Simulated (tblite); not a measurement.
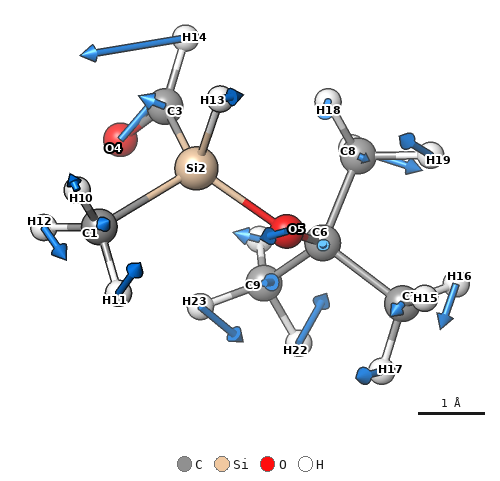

This is a relaxation of C$_{6}$H$_{14}$O$_{2}$Si. The starting structure is drawn; blue arrows show the displacements, at their true length. The two geometries are superimposed by the best rigid fit.

A ball-and-stick model, seen at a tilt.

Computed with GFN2-xTB geometry optimisation, gas phase (tblite 0.8.0). 

### Atoms of which element are displaced furthest, and by how much?

Hydrogen: up to 1.74 Å, against 0.94 Å for oxygen.

### What did the optimiser do to the structure, and how much energy did it gain?

Over 199 geometry steps the energy falls by 1.312 eV. An H atom moves most after the best rigid fit: 1.74 Å. By element the largest moves are H 1.74 Å, O 0.94 Å, C 0.49 Å, Si 0.10 Å. Among the contacts that change: C–Si 1.834 → 1.929 Å, O–Si 1.676 → 1.603 Å, C–O 1.365 → 1.420 Å, C–H 1.131 → 1.087 Å. Bond angles that change, for instance: Si–O–C 118.1° → 137.0°, C–Si–O 113.6° → 104.9°, O–Si–H 104.8° → 113.3°. Among other motions, groups turn about C–Si by about 95°, C–C by about 55°, O–Si by about 50°. The run took 3.3 s on 1 thread of Arm Neoverse N1 (shared host).
